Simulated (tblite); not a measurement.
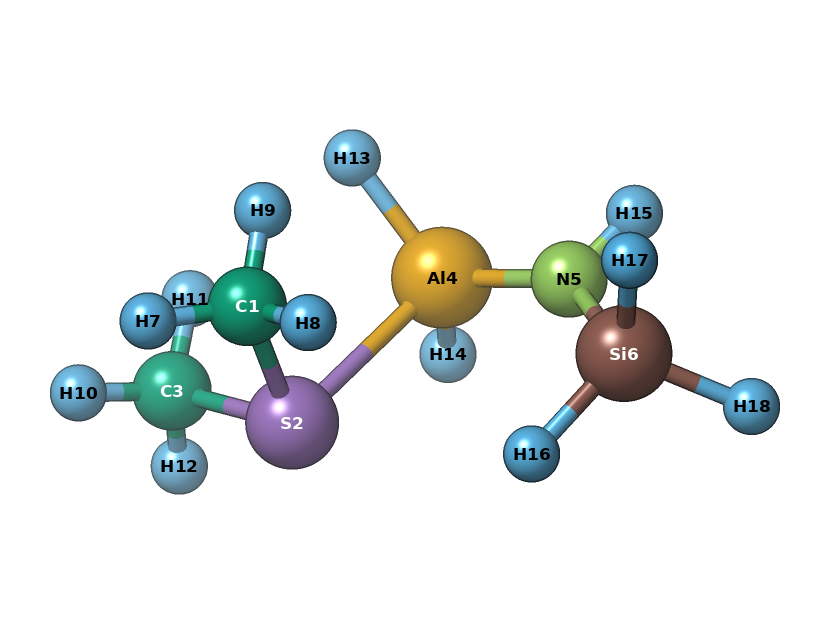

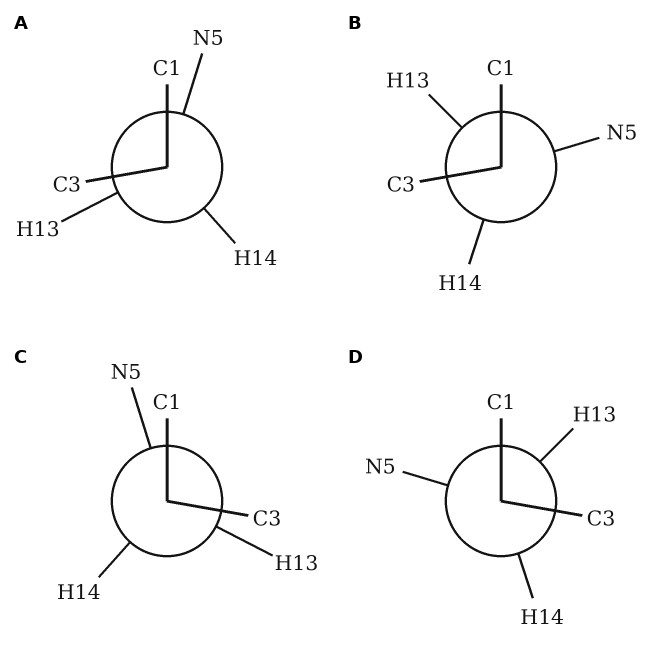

Depth is shown by fading: the farther an atom, the more it takes the colour of the background. Bonds that would overlap in a projection are set slightly apart. The geometry was computed by an optimisation with GFN2-xTB. A GFN2-xTB frequency run at this geometry shows a minimum.

Q: Which Newman projection shows the view along S2–Al4, with S2 in front?

A: B. The torsion angle C1–S2–Al4–N5 is 73°, synclinal (gauche).

The GFN2-xTB harmonic vibrations run behind this (18 atoms in its input) took 1.2 s of wall time on one thread of Arm Neoverse N1, with a peak memory of 0.18 GiB. The host was shared with other jobs.
